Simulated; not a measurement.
C2H3In: frequency calculation

C2H3In, SMILES C#[C][InH2], computed with HF/STO-3G, RHF.

The geometry was optimised with HF/STO-3G. Figures and captions count atoms from 1; the log counts them from 0 in places.

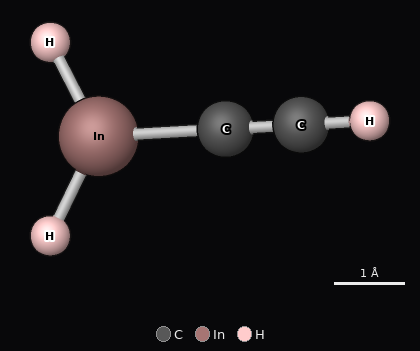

**Figure 1.** The input geometry (ball-and-stick view, seen at a tilt). Sticks mark near contacts. Bond lengths as drawn: C–C 1.18 Å, C–H 1.07 Å, C–In 1.98 Å and H–In 1.59 Å.

Input file:
```yaml
basis:
  gaussian: {orbitals: STO-3G}
crystal:
  periodic: [false, false, false]
  atoms:
    - symbol: C
      position_ang: [-0.178213, -1.841564, 0.014510]
    - symbol: C
      position_ang: [-0.064581, -0.667226, 0.005253]
    - symbol: In
      position_ang: [0.126259, 1.304707, -0.010306]
    - symbol: H
      position_ang: [-0.280832, -2.902046, 0.022872]
    - symbol: H
      position_ang: [0.625785, 2.001179, -1.345535]
    - symbol: H
      position_ang: [-0.228419, 2.104849, 1.313106]
hamiltonian: {xc: hf}
phonons: {temperatures: {t_min: 298.15, t_max: 298.15, t_step: 1}}
```

Run on 1 thread of Arm Neoverse V1, 112 GiB of memory available, shared host.

Launch command:
```bash
dft run in.yaml --threads 1 --pin off --max-ram 3480MiB --events-out events.jsonl --progress --plain --runs-dir runs
```

Log:
```
Functional definition: HF
  name "HF"
  exchange = exact_x
  correlation = 0
564 factors; integrals over basis functions are off by at most 3.0e-5 eV
mean field evaluation 1: about -156719.3730 eV, gradient 1.3e1 eV
mean field evaluation 2: about -156719.3607 eV, gradient 1.3e1 eV
mean field evaluation 4: about -156720.1132 eV, gradient 2.6e0 eV
mean field evaluation 8: about -156720.1315 eV, gradient 1.4e-2 eV
mean field -156720.13148393 eV, -5759.3586033138 hartree, gradient 3.2e-5 eV, S^2 0.000000; 0 other end points of the search recorded, 0 dependent functions left out
the calculation of the forces begins
reference -156720.13148393 eV, -5759.3586033138 hartree; 32, 32 occupied and 8, 8 virtual orbitals, 564 factors
these checks for a lower state are left out or cut short: stability, starts, cluster_reference, orbital_swaps, neighbouring_geometries, increment
564 factors; integrals over basis functions are off by at most 3.0e-5 eV
mean field evaluation 16: about -156720.1314 eV, gradient 1.6e-6 eV
mean field -156720.13144688 eV, -5759.3586019522 hartree, gradient 1.6e-6 eV, S^2 0.000000; 0 other end points of the search recorded, 0 dependent functions left out
[... from here on the field's lines of each further geometry are left out, up to the last ...]
the calculation of the forces begins
reference -156720.13145112 eV, -5759.3586021083 hartree; 32, 32 occupied and 8, 8 virtual orbitals, 564 factors
these checks for a lower state are left out or cut short: stability, starts, cluster_reference, orbital_swaps, neighbouring_geometries, increment
564 factors; integrals over basis functions are off by at most 3.0e-5 eV
mean field evaluation 256: about -156720.1506 eV, gradient 1.4e-1 eV
mean field -156720.13145156 eV, -5759.3586021246 hartree, gradient 1.6e-6 eV, S^2 0.000000; 0 other end points of the search recorded, 0 dependent functions left out
the calculation of the forces begins
reference -156720.13145156 eV, -5759.3586021246 hartree; 32, 32 occupied and 8, 8 virtual orbitals, 564 factors
Total energy: -156720.13148393 eV, -5759.3586033138 hartree
Atom 0 at    -0.178213    -1.841564     0.014510 Å, force    -0.000059    -0.000305     0.000018 eV/Å
Atom 1 at    -0.064581    -0.667226     0.005253 Å, force     0.000047     0.000238    -0.000001 eV/Å
Atom 2 at     0.126259     1.304707    -0.010306 Å, force     0.000002     0.000091     0.000020 eV/Å
Atom 3 at    -0.280832    -2.902046     0.022872 Å, force     0.000011     0.000038    -0.000005 eV/Å
Atom 4 at     0.625785     2.001179    -1.345535 Å, force    -0.000028    -0.000005     0.000075 eV/Å
Atom 5 at    -0.228419     2.104849     1.313106 Å, force     0.000027    -0.000056    -0.000107 eV/Å
Dipole moment:     0.014045     0.145138    -0.001143 e Å
Vibrations: 245.68 259.03 407.43 571.09 705.12 846.03 952.25 999.39 1936.93 2021.22 2515.51 3921.81 cm⁻¹, zero-point energy 0.953531 eV
```

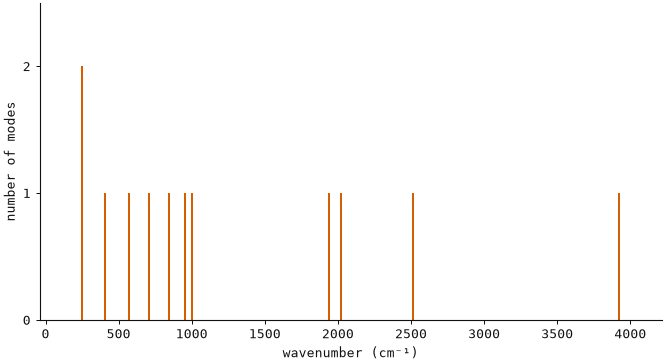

**Figure 2.** Harmonic vibrational wavenumbers from the force constants; neighbouring modes closer than 17 cm⁻¹ are counted in one stick. 12 modes from 246 to 3922 cm⁻¹, none imaginary.

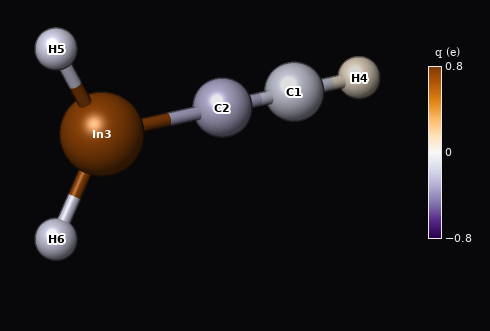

**Figure 3.** Mulliken charges, as the colour of each atom (ball-and-stick view, seen at a tilt; atoms are numbered from 1 in the order of the input; Mulliken charges depend strongly on the basis). By element: C −0.29 to −0.16, In +0.76 and H −0.19 to +0.08 e.

Key numbers:

```csv
quantity,value
outcome,converged
total energy,−5759.358603 hartree
basis functions,40
largest force,0.000 eV/Å
zero-point energy,0.035042 hartree
dipole moment,0.70 D
"wavenumbers, lowest and highest",246 and 3922 cm⁻¹
wall time,31 s
peak memory,0.096 GiB
```
